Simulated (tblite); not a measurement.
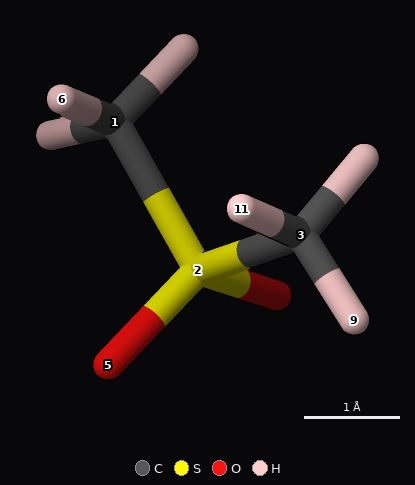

*The structure as given in the input (stick view, seen at a tilt; atoms are numbered from 1 in the order of the input).*

Bond lengths as drawn: C–H 1.08 Å, C–S 1.81 Å and O–S 1.44 Å.

C2H6O2S: molecular dynamics (part 1 of 2)

System: C2H6O2S (Dimethyl sulfone).
Method: GFN2-xTB Langevin dynamics, gas phase (tblite 0.8.0).

**The input**
```
{"job": {"dt": 1.5, "steps": 8000, "equilibration": 400, "friction": 0.005, "h_mass": 4.0, "temperature": 100, "xc": "GFN2-xTB", "basis": "xTB", "kind": "md"}, "charge": 0, "multiplicity": 1}
C      1.410422    -0.360272    -0.148521
S      0.025156     0.791963     0.065484
C     -1.425875    -0.297460     0.066917
O     -0.043489     1.645650    -1.086699
O      0.136944     1.407989     1.357388
H      1.411823    -1.049144     0.685490
H      1.285094    -0.873906    -1.092288
H      2.323261     0.222229    -0.156188
H     -2.303077     0.324929     0.192926
H     -1.465109    -0.813473    -0.883036
H     -1.333452    -0.987825     0.894672
```

The first line tells a small driver script what to run in tblite; the rest is the geometry in Å.

Machine: 1 CPU thread, shared host.

Launched with:
```bash
OMP_NUM_THREADS=1 python <driver script> task.json out
```

**Log**
```
t/fs     T/K   E - E0/eV
     0.0     86.5    -0.0000
   525.0    101.9     0.1020
  1050.0     87.7     0.0587
  1575.0     66.7     0.0983
  2100.0    108.5     0.0695
  2625.0     81.6     0.0927
  3150.0     53.5     0.1580
  3675.0     99.4     0.1447
  4200.0     63.3     0.0832
  4725.0    136.8     0.0897
  5250.0     80.6     0.1266
  5775.0     81.8     0.1168
  6300.0    110.1     0.1390
  6825.0    104.6     0.1548
  7350.0    112.8     0.1693
  7875.0     78.5     0.1131
  8400.0     79.1     0.1432
  8925.0     91.0     0.1513
  9450.0     82.6     0.1195
  9975.0    103.4     0.1458
 10500.0    100.1     0.1654
 11025.0    114.7     0.1335
 11550.0     74.2     0.1399
 12075.0     60.2     0.1033
 12600.0    134.2     0.1182
```

**Trajectory as extended XYZ (Å, eV, eV/Å), 25 frames, from step=0 to step=8400**
```
11
Properties=species:S:1:pos:R:3:forces:R:3 step=0 time_fs=0.0 energy=-508.50001 temperature=86.5
C     1.4104   -0.3603   -0.1485    0.0000  -0.0010   0.0010
S     0.0252    0.7920    0.0655    0.0000   0.0000   0.0000
C    -1.4259   -0.2975    0.0669    0.0000  -0.0010  -0.0010
O    -0.0435    1.6457   -1.0867   -0.0010   0.0000   0.0000
O     0.1369    1.4080    1.3574    0.0010   0.0000   0.0000
H     1.4118   -1.0491    0.6855    0.0020  -0.0010   0.0020
H     1.2851   -0.8739   -1.0923   -0.0020   0.0020  -0.0010
H     2.3233    0.2222   -0.1562    0.0010   0.0010   0.0000
H    -2.3031    0.3249    0.1929    0.0010   0.0000   0.0000
H    -1.4651   -0.8135   -0.8830   -0.0010  -0.0010  -0.0010
H    -1.3335   -0.9878    0.8947    0.0000   0.0020   0.0000
11
Properties=species:S:1:pos:R:3:forces:R:3 step=350 time_fs=525.0 energy=-508.39804 temperature=101.9
C     1.4962   -0.7954    0.2418   -0.6490   0.0160   0.3650
S     0.0929    0.2836   -0.2111   -0.0510  -0.4090  -0.0830
C    -1.3549   -0.7478    0.2410   -0.0850  -0.3560  -0.3570
O     0.1784    0.5870   -1.6060   -0.2770  -0.3770  -0.4750
O     0.0695    1.4176    0.6478    0.1110   0.4950   0.7790
H     1.3958   -0.9052    1.3201    0.2240  -0.0950  -0.1580
H     1.4056   -1.7571   -0.2659    0.1570   0.4120   0.0560
H     2.3849   -0.2390   -0.0046    0.1940  -0.1650  -0.1050
H    -2.2298   -0.1364    0.3996    0.0440   0.3440   0.0590
H    -1.6007   -1.4449   -0.5625    0.3210   0.0500   0.2110
H    -1.1093   -1.2606    1.1708    0.0110   0.0840  -0.2930
11
Properties=species:S:1:pos:R:3:forces:R:3 step=700 time_fs=1050.0 energy=-508.44131 temperature=87.7
C     1.1694   -1.3618    0.4937   -0.3220   0.4260  -0.6070
S     0.2131    0.1001   -0.0787    0.3280  -0.0430  -0.5670
C    -1.4122   -0.1793    0.6680    0.2170  -0.7830   0.8770
O     0.1108    0.0099   -1.5243   -0.0560   0.0990   0.9150
O     0.7869    1.2913    0.4882   -0.0470  -0.1630  -0.1120
H     1.1225   -1.4094    1.5589   -0.0700  -0.0950   0.4390
H     0.7475   -2.2229   -0.0051   -0.0310  -0.0700   0.1200
H     2.1823   -1.2122    0.1634    0.2460   0.0400  -0.0470
H    -2.1543    0.4783    0.2912   -0.3570   0.5830  -0.3910
H    -1.6696   -1.2001    0.4109   -0.0810  -0.0250  -0.0150
H    -1.3597   -0.0803    1.7652    0.1730   0.0290  -0.6110
11
Properties=species:S:1:pos:R:3:forces:R:3 step=1050 time_fs=1575.0 energy=-508.40167 temperature=66.7
C     0.8734   -0.9861    0.5663   -0.2220   0.1790  -0.0460
S    -0.1066    0.5383    0.2792   -0.0300  -0.3110   0.4180
C    -1.7749    0.1642    0.8924    0.1000  -0.9950  -0.0810
O    -0.2412    0.8413   -1.1222    0.2300  -0.0960   0.3210
O     0.4426    1.5145    1.1747    0.1690   0.3250  -0.1900
H     0.7423   -1.2007    1.6316    0.2700   0.0390  -0.4630
H     0.5135   -1.7861   -0.0600   -0.2240  -0.1220  -0.0150
H     1.9034   -0.7822    0.2850   -0.1090   0.0780   0.3080
H    -2.3121    1.0546    0.7013   -0.5440   0.7770  -0.0680
H    -2.1755   -0.6332    0.2803   -0.0220  -0.0580  -0.1270
H    -1.8566   -0.1218    1.9364    0.3830   0.1850  -0.0570
11
Properties=species:S:1:pos:R:3:forces:R:3 step=1400 time_fs=2100.0 energy=-508.43051 temperature=108.5
C     1.0420   -0.8551    0.3653   -0.4920  -0.3050  -0.3320
S    -0.2762    0.4199    0.3546   -0.1260   0.6720  -0.7540
C    -1.6679   -0.4281    1.1197    0.6690  -0.3600   0.8440
O    -0.6832    0.7851   -0.9850    0.4280  -0.4710   0.3080
O     0.1444    1.5124    1.1858    0.0660  -0.1500   0.2390
H     1.2598   -1.0905    1.4070   -0.0220   0.1010  -0.3110
H     0.6442   -1.7326   -0.1736    0.3230   0.5000   0.3190
H     1.9133   -0.4537   -0.1447   -0.1380  -0.0720   0.1190
H    -2.4961    0.2426    1.2424   -0.1710   0.1800  -0.0120
H    -1.9189   -1.2810    0.5223   -0.1830  -0.1930  -0.2830
H    -1.2725   -0.7549    2.0863   -0.3530   0.0980  -0.1360
11
Properties=species:S:1:pos:R:3:forces:R:3 step=1750 time_fs=2625.0 energy=-508.40735 temperature=81.6
C     0.9968   -0.4808    0.2323    0.4400   0.7830  -0.2830
S    -0.3160    0.7050    0.6610    1.4450  -0.4950   1.5150
C    -1.5478   -0.3546    1.3686   -0.2100  -0.4490   0.4380
O    -0.8376    1.2816   -0.5035   -0.8130   0.8290  -1.9440
O     0.1706    1.5946    1.6749    0.1620   0.0750   0.1740
H     1.4201   -0.8402    1.1547   -0.0030  -0.1730   0.0890
H     0.5423   -1.2471   -0.3668    0.0160  -0.2280  -0.0950
H     1.7767    0.0514   -0.3380   -0.4620  -0.2950   0.2470
H    -2.3291    0.3014    1.7176   -0.1380  -0.0450   0.2880
H    -1.9205   -0.9532    0.5625   -0.1990  -0.3370  -0.2380
H    -1.1152   -0.9728    2.1601   -0.2380   0.3350  -0.1910
11
Properties=species:S:1:pos:R:3:forces:R:3 step=2100 time_fs=3150.0 energy=-508.34201 temperature=53.5
C     0.2048    0.3833    0.1279    0.0600   0.4490  -0.0510
S    -0.9001    1.5465    0.9593   -0.1470   0.9460  -0.1340
C    -2.3499    0.6074    1.3910   -1.4690   0.0560   1.1250
O    -1.3433    2.5165   -0.0002    0.1010   0.2900  -0.1720
O    -0.2799    2.0271    2.1640    0.1200  -0.1340  -0.1150
H     0.4322   -0.2830    0.9308    0.1620  -0.7410  -0.0130
H    -0.3042   -0.0356   -0.7417    0.2650  -0.0010   0.4090
H     1.1150    0.9208   -0.1524   -0.3620  -0.1170  -0.0380
H    -3.1968    1.2668    1.7472    1.2100  -0.3670  -0.3020
H    -2.7280    0.1532    0.4946    0.1240  -0.4590  -0.1640
H    -2.1178   -0.0810    2.2126   -0.0650   0.0770  -0.5460
11
Properties=species:S:1:pos:R:3:forces:R:3 step=2450 time_fs=3675.0 energy=-508.35527 temperature=99.4
C    -0.4270    0.0178    0.9576   -0.1120   0.5810   0.9790
S    -1.2661    1.5593    1.4916   -0.2550  -0.6540  -0.1510
C    -2.5968    1.0044    2.6125   -1.0560   0.6710  -0.2060
O    -1.9148    2.0373    0.3150   -0.2310   0.6420  -0.5150
O    -0.3588    2.4261    2.1949   -0.1730  -0.2600  -0.0560
H     0.0667   -0.3427    1.8528    0.2400  -0.1690  -0.2950
H    -1.1843   -0.6583    0.6152   -0.1840  -0.1740  -0.1460
H     0.2350    0.3162    0.1659    0.2660  -0.1280  -0.0570
H    -3.0154    1.9532    3.0381    0.2680  -0.9640  -0.4210
H    -3.4054    0.4260    2.0771    1.1230   0.7720   0.5160
H    -2.1486    0.4357    3.3970    0.1140  -0.3170   0.3520
11
Properties=species:S:1:pos:R:3:forces:R:3 step=2800 time_fs=4200.0 energy=-508.41679 temperature=63.3
C    -1.1702    0.2200    0.7950   -0.2670   0.1540  -0.2160
S    -1.8337    1.7679    1.4992   -0.0270   0.6050   0.0050
C    -3.2949    1.2072    2.4286   -0.5190  -0.0910  -0.1490
O    -2.3375    2.5957    0.4323    0.2540  -0.2290   0.0100
O    -0.8592    2.3669    2.3873   -0.5000  -0.4970  -0.3140
H    -0.6798   -0.3571    1.5718   -0.0340   0.1190  -0.1900
H    -2.0054   -0.3024    0.3416   -0.0560  -0.0930   0.2460
H    -0.5143    0.4906   -0.0228    0.3000   0.0440   0.2070
H    -3.7917    2.0825    2.8706    0.2760  -0.3630  -0.2590
H    -4.0018    0.6997    1.7215    0.8310   0.4430   0.7830
H    -2.9195    0.5654    3.2192   -0.2560  -0.0930  -0.1240
11
Properties=species:S:1:pos:R:3:forces:R:3 step=3150 time_fs=4725.0 energy=-508.41029 temperature=136.8
C    -1.0859    0.5806    1.3460   -0.7430  -0.7080   0.3400
S    -2.1498    1.9372    1.9324   -0.3610   0.7730   0.1410
C    -3.5182    1.2464    2.9291    0.5040  -0.3370  -0.5780
O    -2.7176    2.6603    0.8235    0.0830  -0.4030  -0.0280
O    -1.3801    2.7151    2.8611    0.3200  -0.0160   0.0620
H    -0.6584    0.1515    2.2582   -0.0230   0.1110  -0.4390
H    -1.6946   -0.1686    0.8058    0.4180   0.5420   0.2960
H    -0.3337    1.0155    0.7102    0.0890   0.0110  -0.0500
H    -4.0914    2.0683    3.2838   -0.2650   0.6040   0.1930
H    -4.1272    0.6107    2.3255   -0.2830  -0.3260  -0.3770
H    -3.0903    0.7068    3.7432    0.2610  -0.2510   0.4410
11
Properties=species:S:1:pos:R:3:forces:R:3 step=3500 time_fs=5250.0 energy=-508.37340 temperature=80.6
C    -2.1349    0.5861    1.1854   -0.8010   0.2530   0.2550
S    -2.6722    2.1485    1.9338    0.6190   0.4610   1.1880
C    -4.3661    1.8085    2.3919   -0.3160   0.0560  -0.6290
O    -2.6363    3.2156    0.9854   -0.0380   0.1270  -0.5690
O    -1.9691    2.3809    3.1724    0.1910  -0.2640  -0.2870
H    -2.2482   -0.1454    1.9833    0.4900   0.0380  -0.3630
H    -2.8321    0.4060    0.3884   -0.3290  -0.1840  -0.2030
H    -1.1773    0.7184    0.7342    0.6340  -0.1660   0.2630
H    -4.7964    2.6912    2.8427    0.0480   0.0280   0.1140
H    -4.8394    1.6291    1.4315   -0.3090  -0.2590   0.2770
H    -4.3589    0.9743    3.0737   -0.1890  -0.0910  -0.0450
11
Properties=species:S:1:pos:R:3:forces:R:3 step=3850 time_fs=5775.0 energy=-508.38321 temperature=81.8
C    -2.7532    0.3086    0.8938   -0.5260   0.4160   0.3750
S    -3.0469    1.8232    1.8381    0.0060   0.0570   0.3500
C    -4.7639    1.6416    2.3299   -0.5450   0.5770   0.2310
O    -2.8994    3.0211    1.0506    0.0690  -0.4860   0.0450
O    -2.2826    1.6898    3.0463    0.1960   0.2460   0.0090
H    -2.7935   -0.5194    1.5831    0.1820  -0.0210  -0.0140
H    -3.5028    0.2551    0.1505   -0.8660  -0.1820  -0.5790
H    -1.8397    0.4323    0.3919    1.2870  -0.1230  -0.2970
H    -4.9328    2.3835    3.1071    0.0440  -0.0640   0.0130
H    -5.4723    1.8255    1.5386    0.0980   0.0400  -0.3430
H    -4.9109    0.6639    2.7347    0.0560  -0.4580   0.2120
11
Properties=species:S:1:pos:R:3:forces:R:3 step=4200 time_fs=6300.0 energy=-508.36097 temperature=110.1
C    -2.9044    0.5154    1.0106   -1.4770  -1.1130   0.3060
S    -3.5507    1.9783    1.8465    0.3140   0.1880   0.3360
C    -5.3159    1.7827    1.6483   -0.6300   0.1790  -0.0930
O    -3.0968    3.1230    1.1191    0.0650   0.3120  -0.1250
O    -3.2759    1.9213    3.2552    0.1040  -0.0670  -0.0330
H    -3.4358   -0.3704    1.4380    0.3890   0.7190  -0.3150
H    -3.2029    0.6318   -0.0284    0.4340  -0.0530   0.1030
H    -1.8641    0.3725    1.1873    0.5600   0.2220  -0.1650
H    -5.8921    2.5038    2.1985    0.1770   0.7200   0.0930
H    -5.6217    1.7973    0.6186    0.1130   0.0240  -0.3320
H    -5.5768    0.8697    2.1129   -0.0490  -1.1300   0.2250
11
Properties=species:S:1:pos:R:3:forces:R:3 step=4550 time_fs=6825.0 energy=-508.34524 temperature=104.6
C    -2.8259    0.4225    0.8232    0.2260   0.4570   0.1870
S    -3.7619    1.4679    2.0099    0.6230  -1.5990   0.9620
C    -5.4262    1.4984    1.3901   -1.4360   0.0880  -1.4700
O    -3.2880    2.7989    1.9439    0.4980   1.2140  -0.2500
O    -3.6604    0.8146    3.2984   -0.3760   0.1630  -0.5250
H    -3.3283   -0.5407    0.7440    0.2230   0.2870  -0.0480
H    -2.7803    0.9805   -0.1161   -0.0310  -0.3730   0.2350
H    -1.8101    0.3232    1.2495   -0.6950  -0.0500  -0.3020
H    -6.0115    2.2952    1.8605    0.4360  -0.1170  -0.0440
H    -5.3574    1.7134    0.2934    0.0770   0.0130   0.9630
H    -6.0128    0.5835    1.4745    0.4560  -0.0850   0.2910
```

Cost: the tblite run behind this (11 atoms in its input) took 31 s of wall time on one thread of Intel Xeon at 2.6 GHz, with a peak memory of 0.47 GiB. The machine was shared with other jobs, which can slow a run.
